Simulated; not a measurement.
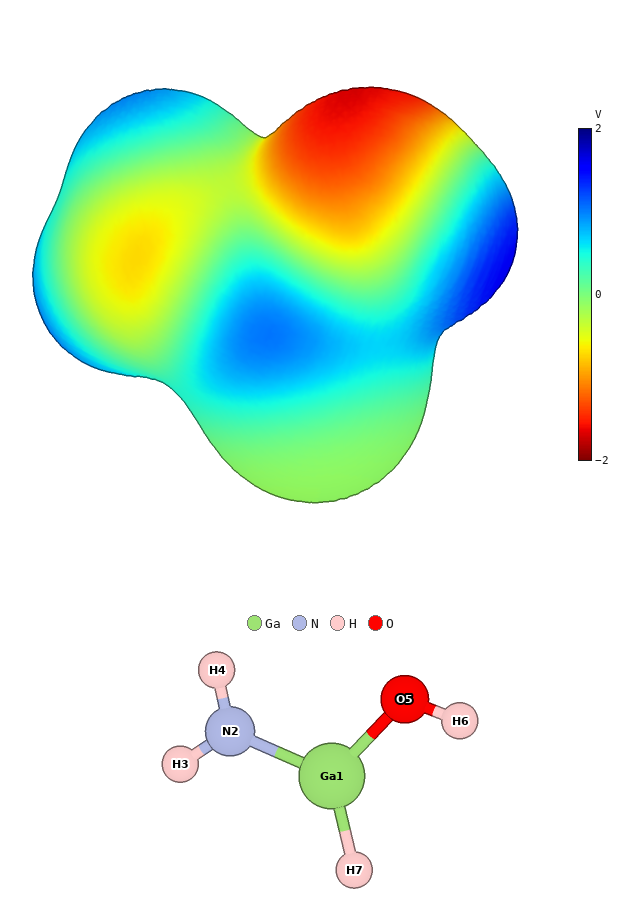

Figure 1: GaH$_{4}$NO. The molecular electrostatic potential painted on the density surface at 0.001 e/bohr³, seen at a tilt; red is negative and blue positive. The bare structure is drawn below in the same view.

Method: RKS B3LYP/def2-SVP.

```xyz
7

Ga    0.0004   -0.1727    0.1040
N    -0.0288    0.0341    1.9031
H    -0.8717    0.1480    2.4533
H     0.8093    0.0486    2.4745
O     1.6724   -0.3464   -0.5305
H     1.7295   -0.4668   -1.4860
H    -1.2706   -0.1967   -0.7982
```

Where is the surface potential most negative and most positive?

The most negative region (about −1.6 V) lies over O5, the most positive (about +1.5 V) over H6. O5 is a likely acceptor of a hydrogen bond.

Run time: the B3LYP/def2-SVP relaxation behind this (7 atoms in its input) took 31 s on one thread of Arm Neoverse V2, with a peak memory of 0.16 GiB. The host was shared, so the time is rough. The program was a development build.
